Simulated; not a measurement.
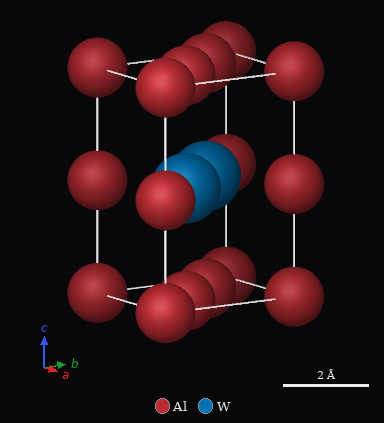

Spheres-only representation of a periodic structure, projected slightly off an axis. The conventional unit cell is drawn as a box. Cell: a = 4.75 Å, b = 4.75 Å, c = 5.39 Å, α = 90.00°, β = 90.00°, γ = 120.00°.

Origin of the cell: a random cell made by a generator, so it need not be a real form of the compound. Earlier steps of the study may have refined or changed the cell and positions. It was the input of a calculation with the program.

### Summary of the structure:

It has the composition Al₂W. Space group P6/mmm (No. 191), lattice primitive hexagonal. Atoms per cell: 6 (4 Al, 2 W). W bonds to five Al and three W (about 2.7 Å to Al, 2.7 Å to W). Al takes three kinds of site: 1a with eight Al at about 2.7 Å; 2c with six Al and two W (about 2.7 Å to Al, 2.7 Å to W); 1b with six W and two Al (about 2.7 Å to W, 2.7 Å to Al).

Calculation details: unnamed code, DFT PBE, scalar-relativistic, plane waves, PAW; a 420 eV plane-wave basis, k-point mesh 12×12×8, Gaussian smearing of 0.1 eV, no spin polarisation.

### How large a gap does the method give, if there is one?

A metal: bands cross the Fermi level.

### How charged are the atoms, by the Bader scheme?

Al -0.12 to +0.85 e; W -0.92 e.

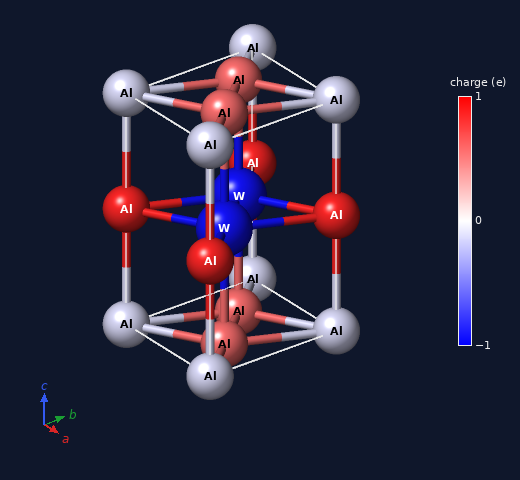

The atoms coloured by those charges. The run's cell of 6 atoms is drawn.

### Is the structure relaxed at this level of theory?

Yes. All forces vanish to within 0.01 eV/Å. The pressure is 0.0 GPa, close to zero.

Run time: the PBE single point behind this (6 atoms in its input) needed 58 s of wall time on one thread of AMD EPYC 9R45 (Zen 5), with a peak memory of 0.69 GiB. The command was `dft run input.yaml --threads 1 --pin off --max-ram 2560MiB --backend cpu --events-out ev --progress --plain --runs-dir out`. The host was shared, and the program was a development build.
